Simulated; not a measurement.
# C2H3BGa (charge −1): what the fields show

Input

```
crystal:
  periodic: [false, false, false]
  atoms:
    - {symbol: C, position_ang: [-0.106465, 2.432508, -0.843706]}
    - {symbol: C, position_ang: [0.398000, 1.212644, -1.547629]}
    - {symbol: B, position_ang: [-1.018450, 1.261446, -0.861048]}
    - {symbol: Ga, position_ang: [-1.371768, 3.419877, 0.130260]}
    - {symbol: H, position_ang: [-2.019684, 0.639594, -0.626469]}
    - {symbol: H, position_ang: [0.507477, 1.246389, -2.648353]}
    - {symbol: H, position_ang: [1.239332, 0.653097, -1.096213]}
basis:
  gaussian:
    orbitals: def2-TZVPD
total_charge: -1
hamiltonian:
  xc: {name: PBE0}
output:
  forces: true
  orbitals: {seedname: orbitals}
```

Run with:

```sh
dft run input.yaml --threads 2 --pin off --max-ram 4350MiB --events-out events.jsonl --progress --plain --runs-dir runs
```

Geometry: PBE0-D3(BJ)/def2-SVPD.

Method: unnamed code, isolated molecule in a Gaussian basis; Kohn-Sham density functional theory, functional PBE0.

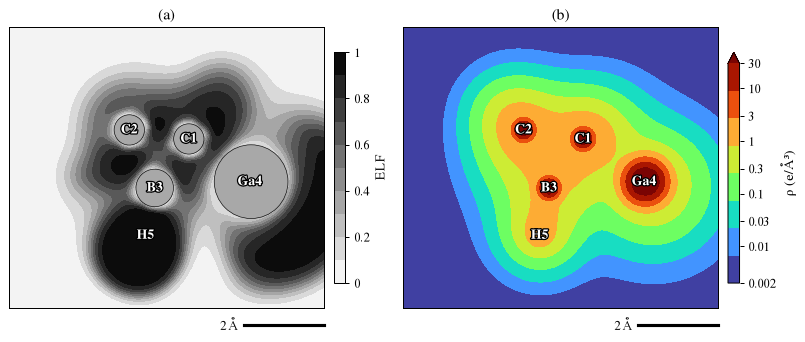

Figure 1. (a) electron localisation function; (b) electron density on the plane of atoms C1, B3 and C2. Grey discs cover the atomic cores in the ELF map.

### Describe what can be read from this map.

The plane passes through C, B, Ga and H nuclei. C–B (1.48 Å): ρ at the midpoint is about 1.4 e/Å³; the ELF peaks at about 0.80 between the atoms; localised, covalent bonding. C–C (1.50 Å): ρ at the midpoint is about 1.6 e/Å³; the ELF peaks at about 0.85 between the atoms: a shared electron pair. C–Ga (1.88 Å): ρ at the midpoint is about 0.76 e/Å³; the ELF peaks at about 0.75 in the valence shell of C, 0.7 Å from its nucleus, and is about 0.30 at the midpoint. Ga–B (2.40 Å): ρ is about 0.44 e/Å³ halfway; the ELF peaks at about 0.80 in the valence shell of B, 0.8 Å from its nucleus, and is about 0.50 at the midpoint. C–B (1.57 Å): ρ at the midpoint is about 1.3 e/Å³; the ELF peaks at about 0.85 between the atoms (a covalent bond).

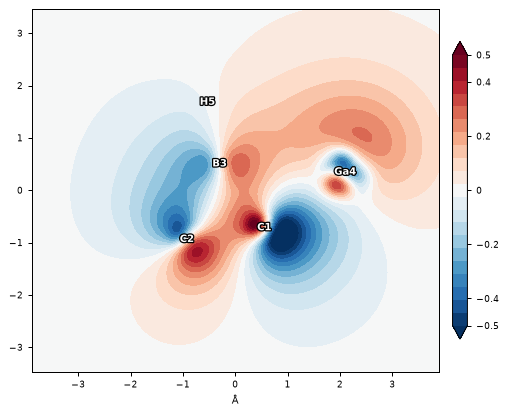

Figure 2. The HOMO on the plane of atoms C2, B3 and Ga4 (values in Å⁻³ᐟ²; the overall sign is arbitrary).

### What is the character of this orbital?

It lies mainly on Ga4 (about 40 %), C1 (about 30 %), C2 (about 15 %) and B3 (about 15 %). Its energy is −0.89 eV.

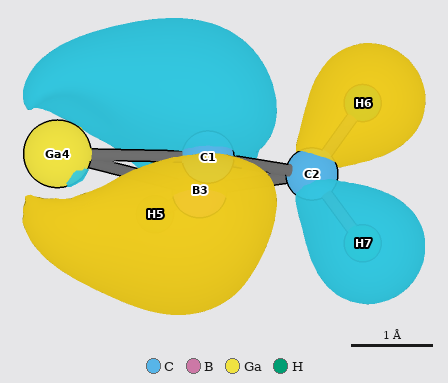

Figure 3. The HOMO−1 at ±0.1 Å⁻³ᐟ² (yellow and cyan are the two phases), seen from one side.

### Describe this orbital and give its energy.

It lies mainly on C1 (about 35 %), B3 (about 20 %), Ga4 (about 20 %) and C2 (about 10 %). Its energy is −1.00 eV.

Run time: the run behind this (7 atoms in its input) took 5.1 s of wall time on 2 threads of Arm Neoverse V1. The host was shared with other jobs. The program was a development build.
